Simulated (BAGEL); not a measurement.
# quartet Si2H5O at 4 levels

Wanted: a comparison of 4 runs (UHF/STO-3G, UHF/6-31G*, ROHF/def2-SVPD, UHF/def2-SVPD) of quartet Si2H5O. 

The calculation is run with BAGEL 1.2.2.

2 further runs of the same task are left out: 1 that didn't finish, 1 set aside as unsound or not needed.

## (1) The system as given

The species is Si2H5O (8 atoms), meant as a quartet with charge 0. As SMILES of the parent species, `O[SiH2][SiH2]`. The coordinates come from a PBE0-D4/def2-TZVP relaxation. This is one conformer, not always the lowest. That shape belongs to the parent species and isn't relaxed for this state.

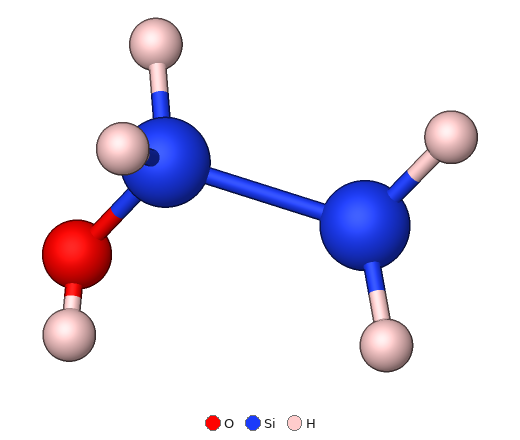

Viewed from a chosen angle; oxygen red, silicon blue, hydrogen pink.

## (2) The energy at UHF/STO-3G (density fitting with qzvpp-jkfit) (run 1)

Contents of input.json:

```json
{ "bagel" : [

{
  "title" : "molecule",
  "basis" : "sto-3g",
  "df_basis" : "qzvpp-jkfit",
  "angstrom" : true,
  "geometry" : [
    { "atom" : "O", "xyz" : [   -1.163500,   -0.090700,   -1.552200 ] },
    { "atom" : "Si", "xyz" : [    0.158800,    0.412900,   -0.700400 ] },
    { "atom" : "Si", "xyz" : [    0.537500,   -0.917400,    1.183100 ] },
    { "atom" : "H", "xyz" : [   -2.016900,   -0.043900,   -1.119900 ] },
    { "atom" : "H", "xyz" : [    1.313200,    0.288100,   -1.622700 ] },
    { "atom" : "H", "xyz" : [    0.014600,    1.845600,   -0.303300 ] },
    { "atom" : "H", "xyz" : [    1.822400,   -0.633100,    1.882000 ] },
    { "atom" : "H", "xyz" : [   -0.574000,   -0.918600,    2.177600 ] }
  ]
},
{ "title" : "uhf", "nopen" : 3 },
{ "title" : "print", "file" : "orbitals.molden", "orbitals" : true }

]}
```

Command:

```console
BAGEL_NUM_THREADS=1 BAGEL input.json > input.out
```

Standard output:

```text
* using 1 threads per process

  ===============================================================
  ===============================================================

  *** Geometry ***

  { "atom" : "O", "xyz" : [     -2.198696,     -0.171398,     -2.933233 ] },
  { "atom" : "Si", "xyz" : [      0.300089,      0.780268,     -1.323564 ] },
  { "atom" : "Si", "xyz" : [      1.015728,     -1.733635,      2.235735 ] },
[... 4 lines of this table left out ...]
  { "atom" : "H", "xyz" : [     -1.084703,     -1.735902,      4.115068 ] },

  Number of auxiliary basis functions:      423

  Since a DF basis is specified, we compute 2- and 3-index integrals:
    o Being stored without compression. Storage requirement is 0.003 GB

  Number of basis functions:       28
  Number of electrons      :       41

    * METHOD: MOLECULE                             0.10

  *** Open-shell HF ***

  === Nuclear Repulsion ===
   143.9263347418

      * DIIS with orbital gradients will be used.

  === UHF iteration (sto-3g) ===
      0       -647.46002203          0.02892575           0.02
      1       -647.54174835          0.01802619           0.02
      2       -647.56740257          0.00739404           0.02
[... 21 lines of this table left out ...]
     24       -647.58278795          0.00000001           0.02
    * SCF iteration converged.

    * S^2 (UHF) is 3.7552

    * Permanent dipole moment:
           (    0.290865,     0.061593,    -0.042826) a.u.

    * METHOD: UHF                                  0.61

    * METHOD: PRINT                                0.00

  ===============================================================
```

Wall time 0.87 s (1 thread of Arm Neoverse V2, shared host); peak memory 0.082 GiB.

## (3) A single-point energy at UHF/6-31G(d) (density fitting with qzvpp-jkfit, spherical functions) (run 2)

input.json, as its differences from that of step 2:

```diff
@@ -4,3 +4,3 @@
   "title" : "molecule",
-  "basis" : "sto-3g",
+  "basis" : "6-31gs.json",
   "df_basis" : "qzvpp-jkfit",
@@ -18,4 +18,11 @@
 },
-{ "title" : "uhf", "nopen" : 3 },
-{ "title" : "print", "file" : "orbitals.molden", "orbitals" : true }
+{
+  "title" : "uhf",
+  "nopen" : 3
+},
+{
+  "title" : "print",
+  "file" : "orbitals.molden",
+  "orbitals" : true
+}
```

The basis set 6-31G* is read from a file made from the Basis Set Exchange's data (not shown).

Command:

```console
BAGEL_NUM_THREADS=1 BAGEL input.json > input.out
```

Standard output:

```text
* using 1 threads per process

  ===============================================================
  ===============================================================

  *** Geometry ***

  { "atom" : "O", "xyz" : [     -2.198696,     -0.171398,     -2.933233 ] },
  { "atom" : "Si", "xyz" : [      0.300089,      0.780268,     -1.323564 ] },
  { "atom" : "Si", "xyz" : [      1.015728,     -1.733635,      2.235735 ] },
[... 4 lines of this table left out ...]
  { "atom" : "H", "xyz" : [     -1.084703,     -1.735902,      4.115068 ] },

  Number of auxiliary basis functions:      423

  Since a DF basis is specified, we compute 2- and 3-index integrals:
    o Being stored without compression. Storage requirement is 0.012 GB

  Number of basis functions:       60
  Number of electrons      :       41

    * METHOD: MOLECULE                             0.13

  *** Open-shell HF ***

  === Nuclear Repulsion ===
   143.9263347418

      * DIIS with orbital gradients will be used.

  === UHF iteration (6-31gs.json) ===
      0       -655.08696387          0.04941215           0.05
      1       -655.15682660          0.04982013           0.05
      2       -655.22994874          0.03981366           0.05
[... 23 lines of this table left out ...]
     26       -655.35956901          0.00000001           0.05
    * SCF iteration converged.

    * S^2 (UHF) is 3.7594

    * Permanent dipole moment:
           (    0.283533,     0.011672,    -0.638336) a.u.

    * METHOD: UHF                                  1.50

    * METHOD: PRINT                                0.01

  ===============================================================
```

It took 1.8 s on 1 thread of Arm Neoverse V2, shared host; peak memory 0.082 GiB.

Run 3 isn't shown in full; the table further down has it.

## (4) A single-point energy at UHF/def2-SVPD (density fitting with qzvpp-jkfit) (run 4)

Contents of input.json:

```json
{ "bagel": [

{
  "title": "molecule",
  "basis": "def2-svpd.json",
  "df_basis": "qzvpp-jkfit",
  "angstrom": "true",
  "geometry": [
    { "atom": "O", "xyz": [   -1.163500,   -0.090700,   -1.552200 ] },
    { "atom": "Si", "xyz": [    0.158800,    0.412900,   -0.700400 ] },
    { "atom": "Si", "xyz": [    0.537500,   -0.917400,    1.183100 ] },
    { "atom": "H", "xyz": [   -2.016900,   -0.043900,   -1.119900 ] },
    { "atom": "H", "xyz": [    1.313200,    0.288100,   -1.622700 ] },
    { "atom": "H", "xyz": [    0.014600,    1.845600,   -0.303300 ] },
    { "atom": "H", "xyz": [    1.822400,   -0.633100,    1.882000 ] },
    { "atom": "H", "xyz": [   -0.574000,   -0.918600,    2.177600 ] }
  ]
},
{
  "title": "uhf",
  "nopen": 3
},
{
  "title": "print",
  "file": "orbitals.molden",
  "orbitals": "true"
}

]}
```

The basis set def2-SVPD is read from a file made from the Basis Set Exchange's data (not shown).

Command:

```console
BAGEL_NUM_THREADS=1 BAGEL input.json > input.out
```

Standard output:

```text
* using 1 threads per process

  ===============================================================
  ===============================================================

  *** Geometry ***

  { "atom" : "O", "xyz" : [     -2.198696,     -0.171398,     -2.933233 ] },
  { "atom" : "Si", "xyz" : [      0.300089,      0.780268,     -1.323564 ] },
  { "atom" : "Si", "xyz" : [      1.015728,     -1.733635,      2.235735 ] },
[... 4 lines of this table left out ...]
  { "atom" : "H", "xyz" : [     -1.084703,     -1.735902,      4.115068 ] },

  Number of auxiliary basis functions:      423

  Since a DF basis is specified, we compute 2- and 3-index integrals:
    o Being stored without compression. Storage requirement is 0.042 GB

  Number of basis functions:      111
  Number of electrons      :       41

    * METHOD: MOLECULE                             0.16

  *** Open-shell HF ***

  === Nuclear Repulsion ===
   143.9263347418

      * DIIS with orbital gradients will be used.

  === UHF iteration (def2-svpd.json) ===
      0       -654.83946211          0.03936507           0.12
      1       -654.86327762          0.04777708           0.12
      2       -654.95342078          0.03675380           0.12
[... 24 lines of this table left out ...]
     27       -655.18549170          0.00000001           0.12
    * SCF iteration converged.

    * S^2 (UHF) is 3.7614

    * Permanent dipole moment:
           (    0.140204,    -0.023685,    -0.567787) a.u.

    * METHOD: UHF                                  3.41

    * METHOD: PRINT                                0.02

  ===============================================================
```

It took 3.9 s on 1 thread of Arm Neoverse V2, shared host; peak memory 0.13 GiB.

## (5) The series

```csv
run,level,energy (Eh),dipole moment (D),⟨S²⟩,wall time
1,UHF/STO-3G (density fitting with qzvpp-jkfit),-647.582788,0.76,3.755,0.87 s
2,"UHF/6-31G* (density fitting with qzvpp-jkfit, spherical functions)",-655.359569,1.78,3.759,1.8 s
3,ROHF/def2-SVPD (density fitting with qzvpp-jkfit),-655.182052,1.54,3.750,4.2 s
4,UHF/def2-SVPD (density fitting with qzvpp-jkfit),-655.185492,1.49,3.761,3.9 s
```

## (6) Summary of results

| quantity | value |
| --- | --- |
| run 4: total energy | -655.18549 Eh |
| run 4: dipole moment | 1.49 D |
| run 4: ⟨S²⟩ | 3.761 |

The dipole moment (its size) runs from 0.76 D (UHF/STO-3G) to 1.78 D (UHF/6-31G*). In run 1 the basis is minimal, so the values are rough. All runs together took 11 s, the longest 4.2 s.
